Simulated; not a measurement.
# Calculations on CH₂OS

### Relaxation

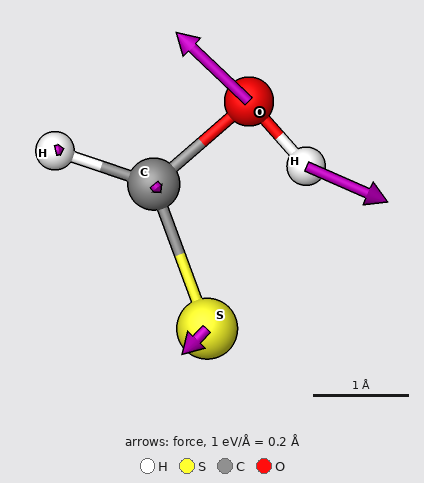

Starting geometry of CH$_{2}$OS (started from a transition state, displaced along its imaginary mode) with the computed forces as purple arrows. The picture is a ball-and-stick view, seen face on.

All numbers below come from RKS PBE0-D4/def2-TZVP. (force threshold 0.005 eV/Å; at most 200 steps)

Is this structure relaxed? If not, where do the atoms go?

Answer. It isn't relaxed: the largest force vector, on the O atom, is 5.36 eV/Å. The final displacements follow the starting forces only in part (cosine between the two patterns 0.38). After 6 accepted moves (7 points after the start) the energy has fallen by 69.9 kJ/mol. Largest force component: 5 eV/Å at the start, 0.0029 eV/Å at the end. The line search rejected the trial step at point 3 of the run, counted from 0. The atom that moves furthest after the best rigid fit is an H atom (0.34 Å). By element the largest moves are H 0.34 Å, S 0.28 Å, C 0.10 Å, O 0.07 Å. Some distances before and after: H–S 2.003 → 2.598 Å, H–O 0.909 → 0.971 Å, C–S 1.623 → 1.614 Å, C–H 1.097 → 1.090 Å. Bond angles that change, for instance: H–O–C 90.5° → 107.6°, S–C–O 110.7° → 126.3°, H–C–O 120.4° → 110.0°. The run took 13 s on 2 threads of Arm Neoverse V1 (shared host).

### Relaxation

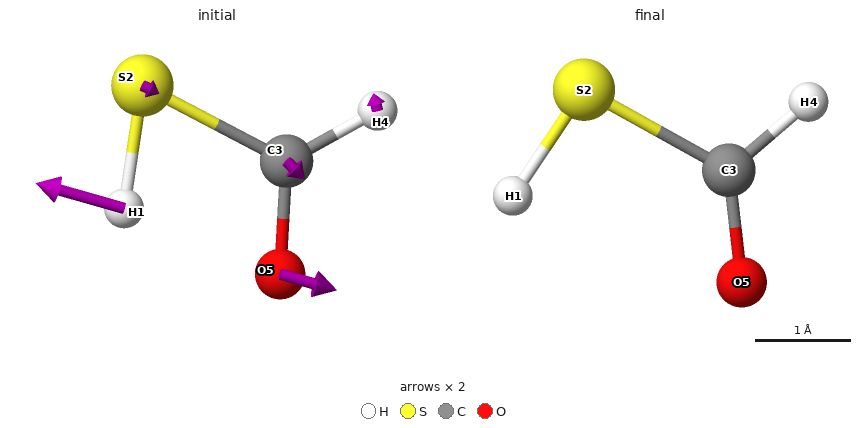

The structure of CH2OS (started from a transition state, displaced along its imaginary mode) before (left) and after (right) a relaxation, at one scale. The purple arrows give the displacements, magnified 2 times.

Style: ball-and-stick. Shown face on.

Theory: RKS PBE0-D4/def2-TZVP. (force threshold 0.005 eV/Å; at most 200 steps)

What changed between the two?

Answer. The atom that moves furthest after the best rigid fit is H1 (0.49 Å). Largest moves by element: H 0.49 Å, O 0.32 Å, C 0.14 Å, S 0.10 Å. Among the contacts that change: H1–S2 1.311 → 1.345 Å, S2–C3 1.736 → 1.767 Å, C3–H4 1.098 → 1.106 Å. Among the angles between lasting bonds that change: H1–S2–C3 70.4° → 94.7°, S2–C3–H4 123.5° → 110.4°, S2–C3–O5 114.9° → 126.1°. The energy falls by 0.665 eV in 8 accepted moves (10 points after the start). Largest force component: 2 eV/Å at the start, 0.00065 eV/Å at the end. The line search rejected the trial steps at points 4, 8 of the run, counted from 0. The run took 17 s on 2 threads of Arm Neoverse V1 (shared host).

### Reaction

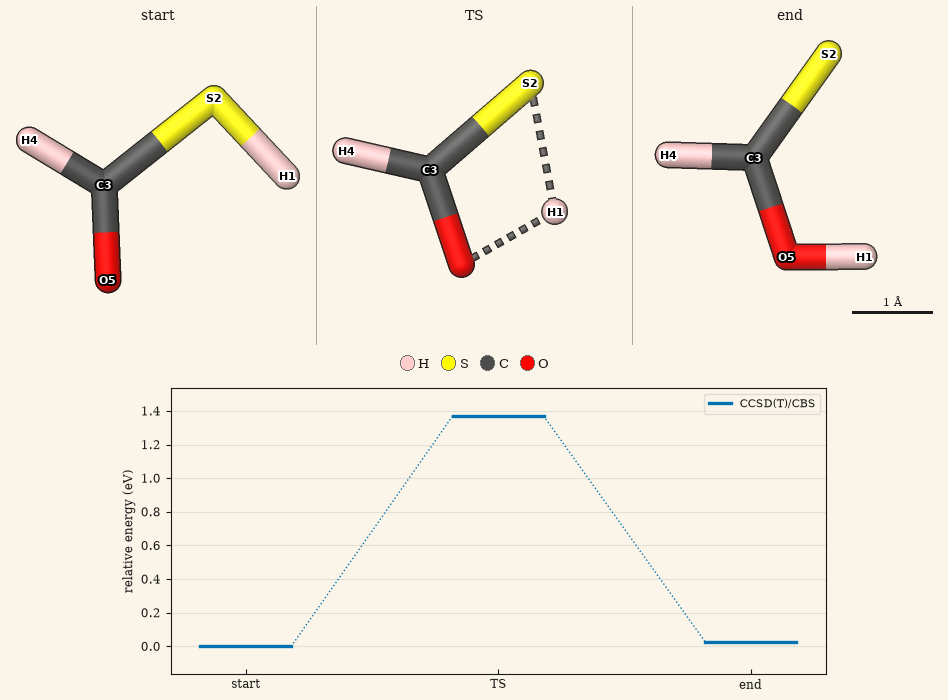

A reaction step of CH₂OS, with its energy diagram. A stick model, seen face on. Dashed sticks mark bonds that form or break.

Stationary points at PBE0-D4/def2-TZVP, single-point energies with CCSD(T)/CBS (def2-TZVPP where no basis is named). The energies are electronic, without zero-point or thermal terms, and both ends are the minima reached downhill from the saddle, with any fragments still in contact. CCSD(T)/CBS stands for a frozen-core estimate: MP2 correlation extrapolated from def2-TZVPP and def2-QZVPP, CCSD(T) minus MP2 from the smaller set.

Describe the step and its energetics.

From the start over the saddle to the end, a bond forms: H1–O5 (2.61 → 1.35 → 0.97 Å). A bond breaks: H1–S2 (1.34 → 1.65 → 2.60 Å). The saddle has one imaginary mode, 1710i cm⁻¹. With CCSD(T)/CBS the barrier is 1.37 eV from the start and 1.34 eV from the end, and the end lies 0.03 eV above the start.

### Path

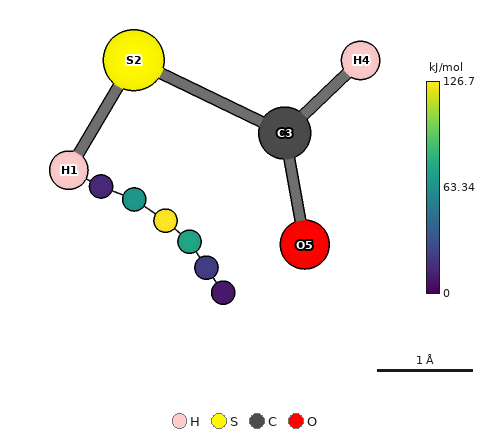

A nudged-elastic-band calculation for CH2OS. Images are numbered from 0 (start) to 6 (end). The start is drawn whole; smaller spheres mark the moving atoms (H) in the later images, joined by lines and coloured by the energy of the image relative to the start. Style: ball-and-stick. Shown face on.

All numbers below come from an electronic-structure code, RKS PBE0-D4/def2-SVP. Settings: 5 movable images; climbing image.

> What moves, how far, and at what cost in energy?

A hydrogen atom shifts from one atom to another. Breaking: H1–S2 (1.34 → 1.65 at the top → 2.60 Å). Forming: H1–O5 (2.61 → 1.35 at the top → 0.97 Å). The energy climbs by 126.7 kJ/mol to image 3 and then falls by 117.8 kJ/mol, so the end point sits at +8.9 kJ/mol. The band converged in 10 iterations. The largest component of the band force went from 3 to 0.02 eV/Å. The climbing image converged on the top of the path. The largest force component is 0.26 eV/Å at the start and 0.38 eV/Å at the end; unless such forces sit on atoms held in place, that end is no minimum, and the barrier measured from it can be far off.
